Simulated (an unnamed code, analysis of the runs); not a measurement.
# From contact to tunnelling in a linear Ni chain, part 3 of 5

How fast does the current decay across a gap in a linear Ni chain?

unnamed code; DFT PBE, plane waves, PAW; relaxation of a chain's period (the session's first sound run).

So far, conductance of the junction (G₀): step 4 (transmission between the leads, stretch of the bond -0.2 Å …) 2.89.

### 5. Transmission, stretch of the bond 0.3 Å, k-mesh 1×1×5

Level of this step: DFT PBE, plane waves, PAW; transmission of a junction in a chain (unnamed code).

The bond is now opened by 0.3 Å, the other bonds kept.

The cell differs from the one that the last finished run ended in (c 28.138 → 28.638 Å).

File input.yaml:

```yaml
crystal:
  lattice:
    - [7.5, 0.0, 0.0]
    - [0.0, 7.5, 0.0]
    - [0.0, 0.0, 28.6377794009]
  atoms:
    - { symbol: Ni, position: [0.5, 0.5, 0.0], spin: 1.11 }
    - { symbol: Ni, position: [0.5, 0.5, 0.076117256], spin: 1.11 }
    - { symbol: Ni, position: [0.5, 0.5, 0.152234512], spin: 1.11 }
    - { symbol: Ni, position: [0.5, 0.5, 0.228351768], spin: 1.11 }
    - { symbol: Ni, position: [0.5, 0.5, 0.304469024], spin: 1.11 }
    - { symbol: Ni, position: [0.5, 0.5, 0.38058628], spin: 1.11 }
    - { symbol: Ni, position: [0.5, 0.5, 0.467179208], spin: 1.11 }
    - { symbol: Ni, position: [0.5, 0.5, 0.543296464], spin: 1.11 }
    - { symbol: Ni, position: [0.5, 0.5, 0.61941372], spin: 1.11 }
    - { symbol: Ni, position: [0.5, 0.5, 0.695530976], spin: 1.11 }
    - { symbol: Ni, position: [0.5, 0.5, 0.771648232], spin: 1.11 }
    - { symbol: Ni, position: [0.5, 0.5, 0.847765488], spin: 1.11 }
    - { symbol: Ni, position: [0.5, 0.5, 0.923882744], spin: 1.11 }
magnetization:
  spin_polarized: true
kpoints:
  mp_grid: { grid: [1, 1, 5] }
scf:
  occupations: { method: fermi_dirac, width: 0.05 }
hamiltonian:
  xc: pbe
output:
  transmission:
    e_range: [-2, 2]
    de: 0.035
    kmesh: [1, 1]
    reduced_basis: true
    leads: [[12, 0]]
  dos: { projected: true, e_range: [-4, 3] }
  write_potential: true
  write_density: true
  volumetric_format: npy
```

Command:

```
> dft run input.yaml --threads 4 --pin off --max-ram 8192MiB --backend cpu --events-out ev --progress --plain --runs-dir out
```

Numbers of over 12 decimals in the logs are rounded to 6 here.

Log:

```text
[...]
Crystal: 13 atoms, lattice volume = 1610.875 Å³
Basis set: ecut = 420 eV, 31519 PW (Γ)
Bands: 150, of which v1, the nominal top of the filled ones, is band 117 counted from 1 (116 counted from 0)
Symmetry: 16 space group operations
[...]
k-points: 3 of 5
[...]
Starting moments: Σ|m| = 14.43 μB on 13 of 13 sites
[...]
SCF iter   1: F=—  HF=-75863.831828 eV  |F-HF|=—  |Δ(HF+E_count)|=         —  Δρ=3.04e-2 (↑3.04e-2 ↓1.23e-2)  dr2=2.16e1  dr2_m=2.00e0  M=16.726 μB ∫|m|=16.855 μB  β_m=0.30  ethr=3.10e-3  ⟨swp⟩=7.8  Hψ=3986  notcnv=0  defer=7
[...]
SCF iter  34: F=-75880.293814 eV  HF=-75880.293814 eV  |F-HF|=3.61e-8  |Δ(HF+E_count)|=  5.68e-10  Δρ=1.25e-6 (↑8.63e-8 ↓1.25e-6)  dr2=3.88e-8  dr2_m=5.56e-9  M=14.984 μB ∫|m|=15.522 μB  ethr=1.70e-11  ⟨swp⟩=11.8  Hψ=4154  notcnv=0
SCF 1 converged in 34 iterations: F = -75880.293814 eV  dr2 = 3.88e-8
[...]
transmission: 72 of 432 steps passed
transmission: 108 of 432 steps passed
[...]
transmission: 432 of 432 steps passed
Symmetry: 8 space group operations
[...]
SCF iter   3: F=—  HF=-75880.296731 eV  |F-HF|=—  |Δ(HF+E_count)|=   9.07e-4  Δρ=2.93e-3 (↑2.90e-4 ↓2.93e-3)  dr2=3.02e-1  dr2_m=2.95e-2  M=15.024 μB ∫|m|=15.569 μB  ethr=4.27e-7  ⟨swp⟩=1.0  Hψ=2574  notcnv=0
[...]
SCF converged after 34 iterations
Magnetization: 14.9843 μB (124.4921 up, 109.5079 down)
Absolute magnetization: 15.5247 μB (∫|ρ↑−ρ↓|, with the PAW one-centre terms)
[...]
Per-site moments (μB) at R_I (Å): [(1.105816, 0.899180), (1.103591, 0.899180), (1.101179, 0.899180), (1.108466, 0.899180), (1.123920, 0.899180), (1.109909, 0.899180), (1.109909, 0.899180), (1.123920, 0.899180), (1.108466, 0.899180), (1.101179, 0.899180), (1.103591, 0.899180), (1.105816, 0.899180), (1.107178, 0.899180)]
Free energy (F): -75880.293814 eV
[...]
Internal energy: -75880.004729 eV  (E = F + TS)
E sigma→0 (E₀):  -75880.149271 eV
Entropy (-TS):   -0.289085 eV (-22.237 meV/atom)
Fermi energy:    -2.874479 eV
[...]
--- Band table (eV; the first three rows and the last of 6) ---
  k-point 0 ↑: bands = [... 113 lower, -3.8132, -3.7672, -3.7607, -3.7607, -3.7523, -3.7193, -3.6761, -3.6652, ... 29 higher]
  k-point 1 ↑: bands = [... 113 lower, -3.8057, -3.7993, -3.7698, -3.7514, -3.7357, -3.7202, -3.7202, -3.6688, ... 29 higher]
  k-point 2 ↑: bands = [... 113 lower, -3.8391, -3.7965, -3.7748, -3.7678, -3.7503, -3.6771, -3.6771, -3.6614, ... 29 higher]
  k-point 2 ↓: bands = [... 113 lower, -2.7577, -2.7471, -2.7282, -2.7282, -2.7195, -2.6326, -2.5590, -2.4507, ... 29 higher]
--- Transmission ---
  basis      : 497 plane waves across, 36 finite elements along
  points     : 1, standing for a mesh of 1 x 1
[...]
filled         : 2.2 meV over the level at which it is neutral
    channels       : 1.000000e0 up, 5.000000e0 down
[...]
junction   : crystal 0 to crystal 0, -1.78 to 24.68 Å
    transmission   : 9.961033e-1 up, 4.322871e0 down
[...]
conductance    : 3.6649e14 S/m² at 300 K (3.6681e14 on every other energy)
[...]
resistance     : 5.0522e-5 Ω µm² beyond half of each lead's own
```

Run time: 7.1 min. Hardware: 4 threads of Arm Neoverse N1, shared host; peak memory 5 GiB.

This step gave:

| Quantity | Value |
| --- | --- |
| energy at zero smearing | -75880.1493 eV |
| total moment | 14.98 μB |
| absolute moment | 15.52 μB |
| transmission at the energy nearest the Fermi level, spin up | 0.9961 |
| transmission at the energy nearest the Fermi level, spin down | 4.323 |
| step of the lead's Hamiltonian | 2.2 meV |
| conductance of the lead as this run defines it | 2.999 G₀ |
| conductance of the junction | 2.661 G₀ |

Table of transmission by energy, zero at the Fermi level:

```
energy (eV)  spin up  spin down
    -2.0000     2.06      0.880
    -1.7550     3.22       1.18
    -1.5100     3.80       1.50
    -1.2650     4.00       1.78
    -1.0550     4.50       2.31
    -0.9850     4.26       2.42
    -0.7400     2.04       3.11
    -0.4950    0.994       3.76
    -0.2500    0.996       4.01
    -0.0050    0.996       4.32
     0.0650    0.996       4.50
     0.2400    0.996       3.40
     0.4850    0.997       2.41
     0.7650    0.998      0.996
     1.0100    0.998      0.997
     1.2550    0.999      0.998
     1.5000    1.000      0.998
     1.7450    1.000      0.999
```

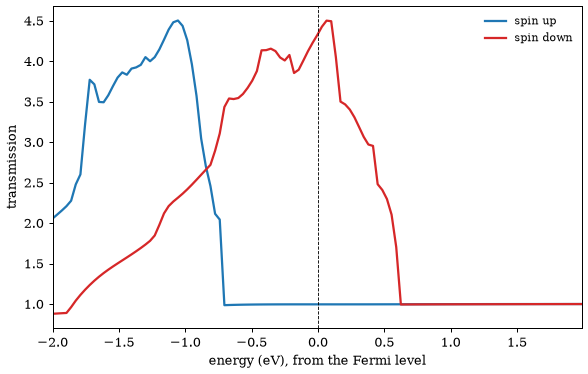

Transmission, plotted against energy.

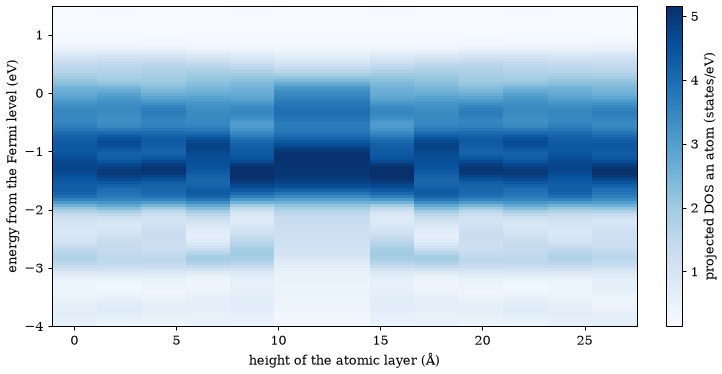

Projected DOS an atom over height of the atomic layer and energy from the Fermi level. Layers: Ni Ni Ni Ni Ni Ni Ni Ni Ni Ni Ni Ni Ni (hydrogen named only where alone); broadened by a Gaussian of 0.15 eV, since few k-points sample the long cell.

The conductance is 2.66 G₀, with 1 spin-up and 5 spin-down channels open in the lead. The conductance is 0.92 times that of the last run that gave one. The lead's Hamiltonian steps by 2.2 meV, which the program lets pass, though it counts in the error estimate.

### 6. Landauer integrals

This step: Landauer integrals over the computed T(E), interpolated linearly between its energies (analysis of the runs above).

Conductance and thermopower are moments of T(E) over the thermal window; sliding the window along E stands for a gate that leaves T(E) rigid.

Numbers from this step:

```
conductance at 300 K, interpolated from T(E) : 2.660 G₀
thermopower at 300 K                         : -2.723 μV/K
Lorenz number over L0                        : 0.9798
spin polarisation of the transmission        : -62.65 %
```

T(E) held rigid; rough near sharp steps of T(E). Table of conductance at 300 K by shift of the leads' level:

```
shift of the leads' level (eV)  conductance at 300 K (G₀)
                          -1.6                       2.49
                          -1.4                       2.76
                          -1.2                       3.06
                          -1.0                       3.32
                          -0.8                       2.59
                          -0.6                       2.28
                          -0.4                       2.54
                          -0.2                       2.49
                           0.0                       2.66
                           0.2                       2.27
                           0.4                       1.93
                           0.6                       1.26
                           0.8                      0.997
                           1.0                      0.998
                           1.2                      0.998
                           1.4                      0.999
                           1.6                      0.999
```

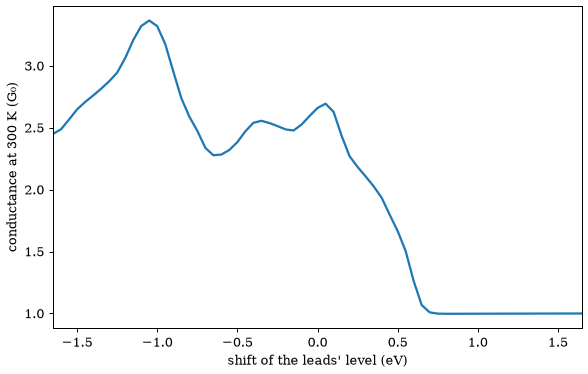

Conductance at 300 K, plotted against shift of the leads' level.

T(E) held rigid; rough near sharp steps of T(E). Table of thermopower at 300 K by shift of the leads' level:

```
shift of the leads' level (eV)  thermopower at 300 K (μV/K)
                          -1.6                        -3.60
                          -1.4                        -2.87
                          -1.2                        -6.34
                          -1.0                         4.17
                          -0.8                         7.29
                          -0.6                        -1.31
                          -0.4                        -2.36
                          -0.2                         1.27
                           0.0                        -2.72
                           0.2                         7.79
                           0.4                         8.64
                           0.6                         26.4
                           0.8                        0.151
                           1.0                      -0.0265
                           1.2                      -0.0211
                           1.4                      -0.0181
                           1.6                      -0.0158
```

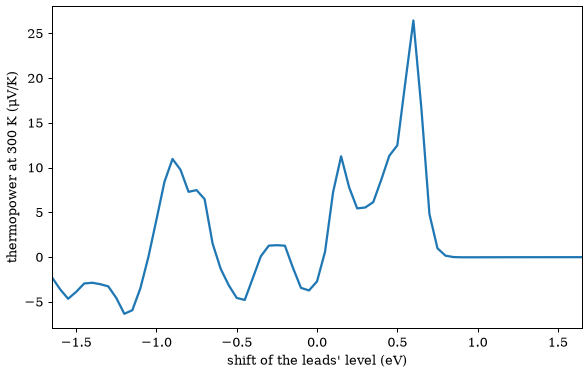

Thermopower at 300 K, plotted against shift of the leads' level.

The two levels move by half the bias each and T(E) is held rigid. Table of current from the zero-bias T(E) by bias:

```
bias (V)  current from the zero-bias T(E) (μA)
   0.000                                     0
   0.100                                  20.6
   0.200                                  40.8
   0.300                                  60.4
   0.400                                  79.0
   0.500                                  97.3
   0.600                                   115
   0.700                                   133
   0.800                                   151
   0.900                                   168
   1.000                                   184
   1.100                                   199
   1.200                                   213
   1.300                                   227
   1.400                                   240
   1.500                                   253
   1.600                                   267
   1.700                                   281
   1.800                                   296
   1.900                                   311
   2.000                                   328
```

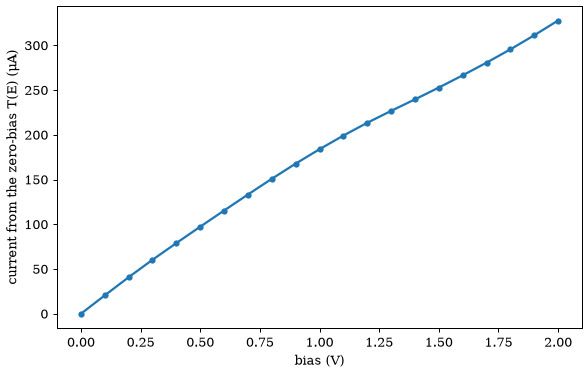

Current from the zero-bias T(E) against bias.

By hand, Mott's formula: S = −(π²k²T/3e) d ln T/dE, and π²k²T/3e = 7.33 μV/K × eV at 300 K. The computed T is 5.12 at -0.075 eV and 5.50 at +0.065 eV (both spins added), so d ln T/dE ≈ 0.508 per eV and S ≈ -3.72 μV/K, against -2.72 from the integrals.

The thermopower is -2.72 μV/K. The Lorenz ratio is 0.98, where the Wiedemann-Franz law gives 1. Moving the level by up to 0.1 eV either way gives -3.7 to 7.2 μV/K.

### 7. Transmission between the leads, stretch of the bond 0.7 Å, k-mesh 1×1×5

This step: DFT PBE, plane waves, PAW; transmission of a junction in a chain (unnamed code).

The bond is now opened by 0.7 Å, the other bonds kept.

The cell differs from the one that the last finished run ended in (c 28.638 → 29.038 Å).

input.yaml, the sections that differ from step 5:

```yaml
crystal:
  lattice:
    - [7.5, 0.0, 0.0]
    - [0.0, 7.5, 0.0]
    - [0.0, 0.0, 29.0377794009]
  atoms:
    - { symbol: Ni, position: [0.5, 0.5, 0.0], spin: 1.11 }
    - { symbol: Ni, position: [0.5, 0.5, 0.075068729], spin: 1.11 }
    - { symbol: Ni, position: [0.5, 0.5, 0.150137457], spin: 1.11 }
    - { symbol: Ni, position: [0.5, 0.5, 0.225206186], spin: 1.11 }
    - { symbol: Ni, position: [0.5, 0.5, 0.300274915], spin: 1.11 }
    - { symbol: Ni, position: [0.5, 0.5, 0.375343644], spin: 1.11 }
    - { symbol: Ni, position: [0.5, 0.5, 0.474518899], spin: 1.11 }
    - { symbol: Ni, position: [0.5, 0.5, 0.549587628], spin: 1.11 }
    - { symbol: Ni, position: [0.5, 0.5, 0.624656356], spin: 1.11 }
    - { symbol: Ni, position: [0.5, 0.5, 0.699725085], spin: 1.11 }
    - { symbol: Ni, position: [0.5, 0.5, 0.774793814], spin: 1.11 }
    - { symbol: Ni, position: [0.5, 0.5, 0.849862543], spin: 1.11 }
    - { symbol: Ni, position: [0.5, 0.5, 0.924931271], spin: 1.11 }
# magnetization, kpoints, scf, hamiltonian, output: as in step 5
```

Log:

```text
[...]
Crystal: 13 atoms, lattice volume = 1633.375 Å³
Basis set: ecut = 420 eV, 31865 PW (Γ)
Bands: 150, of which v1, the nominal top of the filled ones, is band 117 counted from 1 (116 counted from 0)
Symmetry: 16 space group operations
[...]
k-points: 3 of 5
[...]
Starting moments: Σ|m| = 14.43 μB on 13 of 13 sites
[...]
filled         : 2.4 meV over the level at which it is neutral
    channels       : 1.000000e0 up, 5.000000e0 down
[...]
junction   : crystal 0 to crystal 0, -1.78 to 25.08 Å
    transmission   : 9.503032e-1 up, 2.288126e0 down
[...]
conductance    : 2.2691e14 S/m² at 300 K (2.2668e14 on every other energy)
[...]
resistance     : 6.1729e-4 Ω µm² beyond half of each lead's own
[key lines of the parts left out:]
SCF converged after 34 iterations
Magnetization: 15.0564 μB (124.5282 up, 109.4718 down)
Free energy (F): -75879.922153 eV
Fermi energy:    -2.888955 eV
```

The job ended after 7.6 min (4 threads; peak memory 5.1 GiB; 29 min of CPU time).

The conductance is 1.65 G₀, with 1 spin-up and 5 spin-down channels open in the lead. The conductance is 0.62 times that of the last run that gave one. The lead's Hamiltonian steps by 7.8 meV, which the program lets pass, though it counts in the error estimate.

### 8. Transmission, stretch of the bond 1.2 Å, k-mesh 1×1×5

The bond is now opened by 1.2 Å, the other bonds kept.

The cell differs from the one that the last finished run ended in (c 29.038 → 29.538 Å).

input.yaml, the sections that differ from step 7:

```yaml
crystal:
  lattice:
    - [7.5, 0.0, 0.0]
    - [0.0, 7.5, 0.0]
    - [0.0, 0.0, 29.5377794009]
  atoms:
    - { symbol: Ni, position: [0.5, 0.5, 0.0], spin: 1.11 }
    - { symbol: Ni, position: [0.5, 0.5, 0.073798005], spin: 1.11 }
    - { symbol: Ni, position: [0.5, 0.5, 0.14759601], spin: 1.11 }
    - { symbol: Ni, position: [0.5, 0.5, 0.221394014], spin: 1.11 }
    - { symbol: Ni, position: [0.5, 0.5, 0.295192019], spin: 1.11 }
    - { symbol: Ni, position: [0.5, 0.5, 0.368990024], spin: 1.11 }
    - { symbol: Ni, position: [0.5, 0.5, 0.483413967], spin: 1.11 }
    - { symbol: Ni, position: [0.5, 0.5, 0.557211971], spin: 1.11 }
    - { symbol: Ni, position: [0.5, 0.5, 0.631009976], spin: 1.11 }
    - { symbol: Ni, position: [0.5, 0.5, 0.704807981], spin: 1.11 }
    - { symbol: Ni, position: [0.5, 0.5, 0.778605986], spin: 1.11 }
    - { symbol: Ni, position: [0.5, 0.5, 0.85240399], spin: 1.11 }
    - { symbol: Ni, position: [0.5, 0.5, 0.926201995], spin: 1.11 }
# magnetization, kpoints, scf, hamiltonian, output: as in step 7
```

Log:

```text
[...]
Crystal: 13 atoms, lattice volume = 1661.500 Å³
Basis set: ecut = 420 eV, 32555 PW (Γ)
Bands: 150, of which v1, the nominal top of the filled ones, is band 117 counted from 1 (116 counted from 0)
Symmetry: 16 space group operations
[...]
k-points: 3 of 5
[...]
Starting moments: Σ|m| = 14.43 μB on 13 of 13 sites
[...]
filled         : 0.6 meV under the level at which it is neutral
    channels       : 1.000000e0 up, 5.000000e0 down
[...]
junction   : crystal 0 to crystal 0, -1.78 to 25.58 Å
    transmission   : 7.647851e-1 up, 9.606238e-1 down
[...]
conductance    : 1.2031e14 S/m² at 300 K (1.1993e14 on every other energy)
[...]
resistance     : 3.2469e-3 Ω µm² beyond half of each lead's own
[key lines of the parts left out:]
SCF converged after 34 iterations
Magnetization: 15.1239 μB (124.5619 up, 109.4381 down)
Free energy (F): -75879.569332 eV
Fermi energy:    -2.906961 eV
```

It took 7.6 min on 4 threads; peak memory 5.2 GiB; 29 min of CPU time.

The conductance is 0.873 G₀, with 1 spin-up and 5 spin-down channels open in the lead. The conductance is 0.53 times that of the last run that gave one. The lead's Hamiltonian steps by 24.3 meV, which the program lets pass, though it counts in the error estimate.

### 9. The open system, stretch of the bond 1.8 Å, k-mesh 1×1×4

The bond is now opened by 1.8 Å, the other bonds kept.

The cell differs from the one that the last finished run ended in (c 29.538 → 30.138 Å).

File input.yaml:

```yaml
crystal:
  lattice:
    - [7.5, 0.0, 0.0]
    - [0.0, 7.5, 0.0]
    - [0.0, 0.0, 30.1377794009]
  atoms:
    - { symbol: Ni, position: [0.5, 0.5, 0.0], spin: 1.11 }
    - { symbol: Ni, position: [0.5, 0.5, 0.072328792], spin: 1.11 }
    - { symbol: Ni, position: [0.5, 0.5, 0.144657584], spin: 1.11 }
    - { symbol: Ni, position: [0.5, 0.5, 0.216986377], spin: 1.11 }
    - { symbol: Ni, position: [0.5, 0.5, 0.289315169], spin: 1.11 }
    - { symbol: Ni, position: [0.5, 0.5, 0.361643961], spin: 1.11 }
    - { symbol: Ni, position: [0.5, 0.5, 0.493698454], spin: 1.11 }
    - { symbol: Ni, position: [0.5, 0.5, 0.566027247], spin: 1.11 }
    - { symbol: Ni, position: [0.5, 0.5, 0.638356039], spin: 1.11 }
    - { symbol: Ni, position: [0.5, 0.5, 0.710684831], spin: 1.11 }
    - { symbol: Ni, position: [0.5, 0.5, 0.783013623], spin: 1.11 }
    - { symbol: Ni, position: [0.5, 0.5, 0.855342416], spin: 1.11 }
    - { symbol: Ni, position: [0.5, 0.5, 0.927671208], spin: 1.11 }
magnetization:
  spin_polarized: true
kpoints:
  mp_grid: { grid: [1, 1, 4] }
scf:
  occupations: { method: fermi_dirac, width: 0.05 }
hamiltonian:
  xc: pbe
output:
  transmission:
    e_range: [-2, 2]
    de: 0.035
    kmesh: [1, 1]
    reduced_basis: true
    leads: [[12, 0]]
  dos: { projected: true, e_range: [-4, 3] }
  write_potential: true
  write_density: true
  volumetric_format: npy
  elf: true
```

Log:

```text
[...]
Crystal: 13 atoms, lattice volume = 1695.250 Å³
Basis set: ecut = 420 eV, 33181 PW (Γ)
Bands: 150, of which v1, the nominal top of the filled ones, is band 117 counted from 1 (116 counted from 0)
Symmetry: 16 space group operations
[...]
k-points: 3 of 4
[...]
Starting moments: Σ|m| = 14.43 μB on 13 of 13 sites
[...]
filled         : 5.4 meV under the level at which it is neutral
    channels       : 1.000000e0 up, 5.000000e0 down
[...]
junction   : crystal 0 to crystal 0, -1.78 to 26.18 Å
    transmission   : 4.137272e-1 up, 3.522879e-1 down
[...]
conductance    : 5.3069e13 S/m² at 300 K (5.3015e13 on every other energy)
[...]
resistance     : 1.3322e-2 Ω µm² beyond half of each lead's own
[key lines of the parts left out:]
SCF converged after 44 iterations
Magnetization: 15.2276 μB (124.6138 up, 109.3862 down)
Free energy (F): -75879.347758 eV
Fermi energy:    -2.929334 eV
```

Wall time 29 min (4 threads); peak memory 6 GiB.

Table of transmission by energy, zero at the Fermi level:

```
energy (eV)  spin up  spin down
    -2.0000   0.0322     0.0357
    -1.8250    0.147     0.0425
    -1.7550    0.255     0.0455
    -1.5100    0.175     0.0568
    -1.2650    0.253     0.0849
    -0.9850    0.268      0.143
    -0.7400    0.311      0.212
    -0.4950    0.382      0.261
    -0.2500    0.419      0.303
    -0.0050    0.414      0.352
     0.2400    0.413      0.409
     0.4850    0.434      0.456
     0.7650    0.483      0.476
     1.0100    0.537      0.498
     1.2550    0.591      0.527
     1.5000    0.644      0.572
     1.7450    0.695      0.635
```

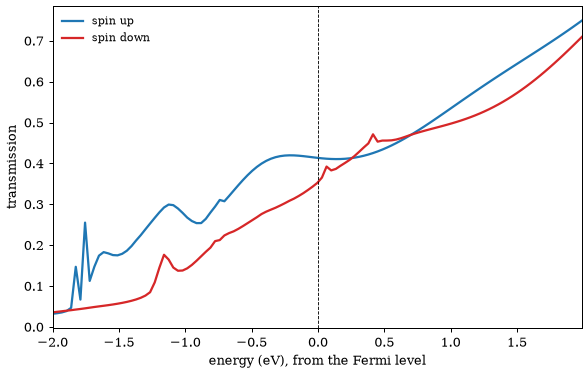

Transmission against energy.

The conductance is 0.385 G₀, with 1 spin-up and 5 spin-down channels open in the lead. The conductance is 0.44 times that of the last run that gave one. The lead's Hamiltonian steps by 39.1 meV, which the program calls too much for a lead.

(Part 3 of 5 ends here.)

[Logs are printed without paths, hosts, clocks, repeated set-up lines and the standing remarks that a program may print on its own settings, such as how far it seeks lower states.]

[Hosts, paths, dates, database ids (printed as entryN), source tags and the programs' standing remarks are cut or masked in the printed files.]
